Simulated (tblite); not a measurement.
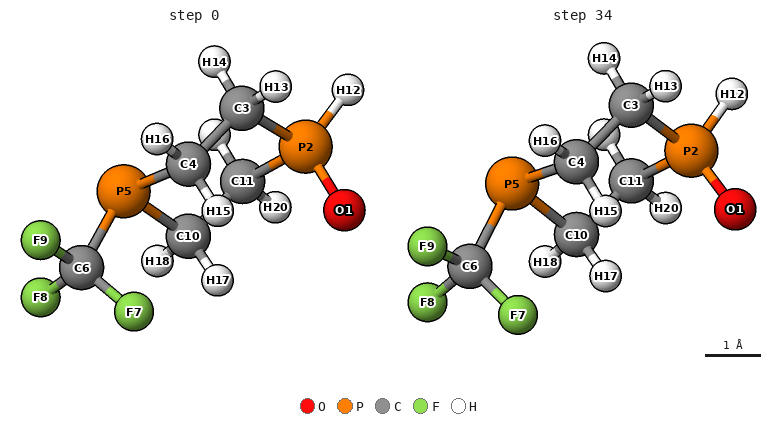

The structure of C5H9F3OP2 before (left) and after (right) a relaxation, at one scale.

The picture is a ball-and-stick view, seen from a free direction.

Theory: GFN2-xTB geometry optimisation, gas phase (tblite 0.8.0). 

Question: Summarise the run.

Answer: The atom that moves furthest after the best rigid fit is a P atom (0.16 Å). By element the largest moves are P 0.16 Å, F 0.12 Å, H 0.11 Å, C 0.07 Å, O 0.05 Å. Near-neighbour distances that change, for instance: C–P 1.764 → 1.890 Å, O–P 1.500 → 1.462 Å, H–P 1.416 → 1.396 Å, C–P 1.845 → 1.858 Å. Bond angles that change, for instance: P–C–F 107.8° → 114.8°, F–C–F 113.3° → 106.7°, P–C–C 113.2° → 107.5°. The energy falls by 0.757 eV in 34 geometry steps.

Timing: the GFN2-xTB geometry optimisation behind this (20 atoms in its input) took 0.34 s of wall time on one thread of Arm Neoverse V1, with a peak memory of 0.18 GiB. The host was shared with other jobs, which can slow a run.
